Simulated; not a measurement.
# SbC3: a trial structure relaxed

The task: take a trial cell of SbC3 to zero force and stress.

Method: DFT PBE, scalar-relativistic, plane waves, PAW.

## Step 1: The starting structure

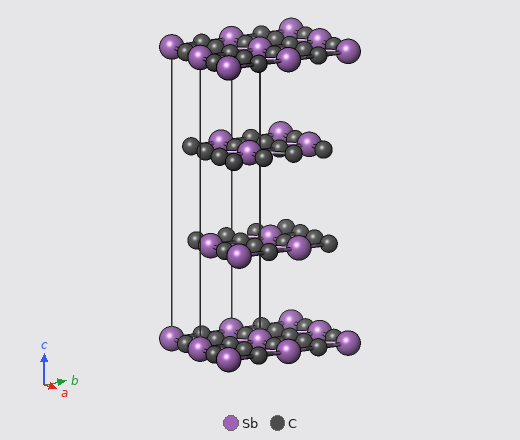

The starting structure, seen slightly off an axis (antimony purple, carbon dark grey). 2×2×1 cells are drawn. Atoms on the faces are drawn again on the opposite ones. The cell drawn here is the conventional one.

Coordinates:

```cif
data_structure
_symmetry_space_group_name_H-M 'R-3m:H'
_symmetry_Int_Tables_number 166
_cell_length_a 4.1203
_cell_length_b 4.1203
_cell_length_c 13.4560
_cell_angle_alpha 90.000
_cell_angle_beta 90.000
_cell_angle_gamma 120.000
_cell_volume 197.83
loop_
_atom_site_label
_atom_site_type_symbol
_atom_site_symmetry_multiplicity
_atom_site_Wyckoff_symbol
_atom_site_fract_x
_atom_site_fract_y
_atom_site_fract_z
_atom_site_occupancy
Sb1 Sb 3 a 0.00000 0.00000 0.00000 1
C1 C 9 e 0.50000 0.00000 0.00000 1
```

A structure generator made this guess: random cell by space group and Wyckoff sites (R-3m, No. 166). The dimensions are guesses.

## Step 2: A first look at the guess

input.yaml

```yaml
crystal:
  lattice:
    - [2.06013789, 1.18942117, 4.48533547]
    - [-2.06013789, 1.18942117, 4.48533547]
    - [0.0, -2.37884233, 4.48533547]
  atoms:
    - { symbol: Sb, position: [0.0, 0.0, 0.0] }
    - { symbol: C, position: [0.5, 0.5, 0.0] }
    - { symbol: C, position: [0.0, 0.5, 0.5] }
    - { symbol: C, position: [0.5, 0.0, 0.5] }
basis:
  ecutwfc: 420
kpoints:
  mp_grid: { grid: [6, 6, 6] }
hamiltonian:
  xc: pbe
scf:
  occupations: { method: gaussian, width: 0.1 }
  lower_state_search: "off"
output:
  forces: true
  stress: true
  eigenvalues: true
```

The run is started by

```sh
$ dft run input.yaml --threads 1 --pin off --max-ram 2560MiB --backend cpu --events-out ev --progress --plain --runs-dir out
```

Log (excerpt; [...] marks lines left out):

```text
[...]
SCF converged after 6 iterations
Free energy (F): -7221.538798 eV
[...]
E sigma→0 (E₀):  -7221.535016 eV
Entropy (-TS):   -0.007564 eV (-1.891 meV/atom)
Fermi energy:    6.793728 eV
[...]
--- Forces (eV/Å), atoms counted from 1 ---
  atom   1  Sb    -0.00000000     0.00000000     0.00000000
  atom   2  C      0.00000000     0.00000000     0.00000000
  atom   3  C      0.00000000     0.00000000     0.00000000
  atom   4  C      0.00000000    -0.00000000    -0.00000000
[...]
--- Stress (GPa, compression-positive) ---
       35.264648       0.000000       0.000000
        0.000000      35.264648      -0.000000
       -0.000000      -0.000000      -0.434718
  P = ⅓ Tr σ = 23.3649 GPa (233.649 kbar)
--- Band table (eV; the first three rows and the last of 32) ---
  k-point 0: bands = ["-23.3551", "-23.3426", "-23.3426", "-23.1988", "-23.1988", "-10.5487", "-1.6086", "-1.6086", "-0.6178", "-0.2512", "-0.2512", "1.0534", "3.4632", "7.5754", "7.5754", "9.4649", "9.8007", "10.3173"]
[...]
```

It took 4.3 s on 1 thread of Arm Neoverse N1, shared host; peak memory 0.34 GiB.

Read-out: pressure 23.4 GPa, largest force 0.00 eV/Å, gap on this mesh none (metal). A guess like this is first relaxed loosely on the coarse mesh.

(Continued in part 2 of 3.)
